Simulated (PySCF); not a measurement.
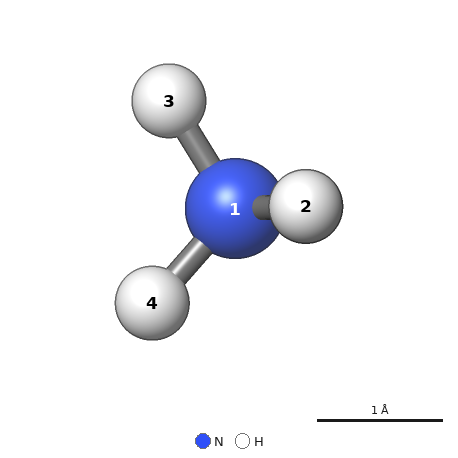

The view is orthographic, and the bar gives the scale. The computed structure is the end point of a PBE0-D4/def2-TZVP optimisation. No frequency run is at hand to confirm it as a minimum.

Write Cartesian coordinates in Å in the frame of the picture: x to the right, y up, z towards the viewer, origin at the mean of the atomic positions.

```xyz
4
NH3
N    0.16  -0.03  -0.23
H    0.72  -0.01   0.61
H   -0.37   0.83  -0.25
H   -0.51  -0.79  -0.13
```

The PBE0-D4/def2-TZVP relaxation behind this (4 atoms in its input) needed 5.4 s of wall time on 4 threads of virtual AMD Turin. The host was shared, so the time is rough.
